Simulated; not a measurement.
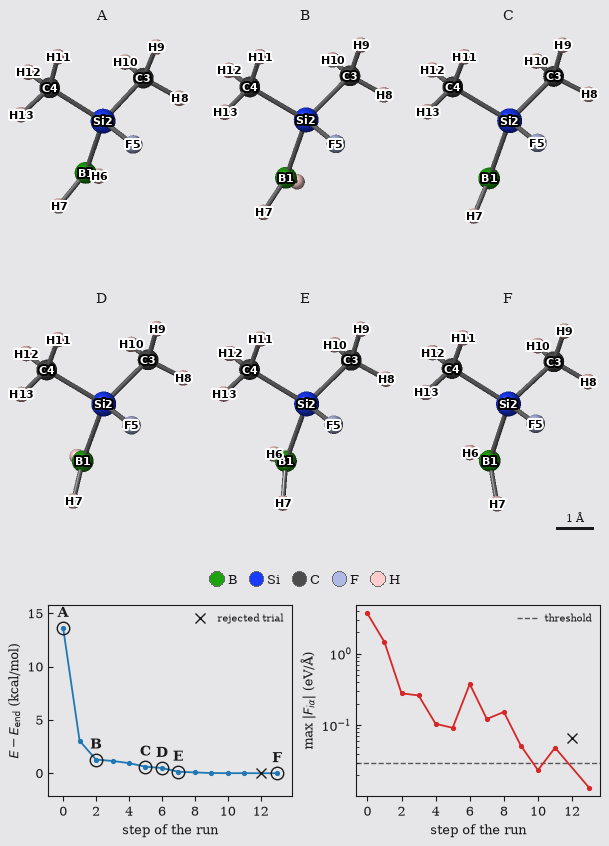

Frames of a relaxation of C₂H₈BFSi (coarse preliminary run), marked on the history of the run. The picture is a ball-and-stick view, seen at a tilt.

The start comes from a force field.

The calculation used RKS PBE-D4/def2-SVP.

Input
```yaml
crystal:
  periodic: [false, false, false]
  atoms:
    - {symbol: B, position_ang: [-0.611700, 1.770900, -0.235100]}
    - {symbol: Si, position_ang: [0.294200, 0.131300, -0.378000]}
    - {symbol: C, position_ang: [1.101500, -0.234500, 1.236500]}
    - {symbol: C, position_ang: [-0.828400, -1.225300, -0.788600]}
    - {symbol: F, position_ang: [1.461900, 0.236300, -1.611500]}
    - {symbol: H, position_ang: [-0.647200, 2.441700, 0.762900]}
    - {symbol: H, position_ang: [-1.235000, 2.226900, -1.173200]}
    - {symbol: H, position_ang: [1.887000, 0.594500, 1.486400]}
    - {symbol: H, position_ang: [1.685600, -1.180800, 1.215700]}
    - {symbol: H, position_ang: [0.372300, -0.307400, 2.074700]}
    - {symbol: H, position_ang: [-0.363700, -2.196700, -0.839500]}
    - {symbol: H, position_ang: [-1.647700, -1.301200, 0.032600]}
    - {symbol: H, position_ang: [-1.448400, -0.990500, -1.768100]}
basis:
  gaussian: {orbitals: def2-SVP}
hamiltonian: {xc: pbe, dispersion: d4}
relax: {f_tol: 0.03, max_steps: 200}
```

Command:
```bash
dft run in.yaml --threads 4 --pin off --events-out ev --progress --plain --max-ram 10444MiB
```

Describe the path.

After 12 accepted moves (13 points after the start) the energy has fallen by 13.6 kcal/mol. The largest force component goes from 3.7 to 0.013 eV/Å. The line search rejected the trial step at point 12 of the run, counted from 0. The forces were under the threshold at step 10 (counted from 0), but the run went on from there. The largest moves after the best rigid fit, 0.97 Å, are those of H6 and H7. By element the largest moves are H 0.97 Å, B 0.15 Å, F 0.14 Å, C 0.13 Å, Si 0.02 Å. Among the contacts that change: B1–Si2 1.879 → 2.010 Å, Si2–C4 1.808 → 1.888 Å, C4–H13 1.183 → 1.108 Å, C3–H8 1.169 → 1.108 Å. Among the angles between lasting bonds that change: Si2–B1–H6 124.3° → 119.3°, H12–C4–H13 103.2° → 108.2°, Si2–C4–H11 114.8° → 109.8°. Among other motions, groups turn about B1–Si2 by about 60°. The run took 15 s on 4 threads of Arm Neoverse V2 (shared host). From step 0 to 2: H6 moves most (0.21 Å), energy −12.4 kcal/mol. From step 2 to 5: H6 moves most (0.31 Å), energy −0.66 kcal/mol. From step 5 to 6: H6 moves most (0.20 Å), energy −0.12 kcal/mol. From step 6 to 7: H7 moves most (0.20 Å), energy −0.35 kcal/mol. From step 7 to 13: H7 moves most (0.34 Å), energy −0.14 kcal/mol.
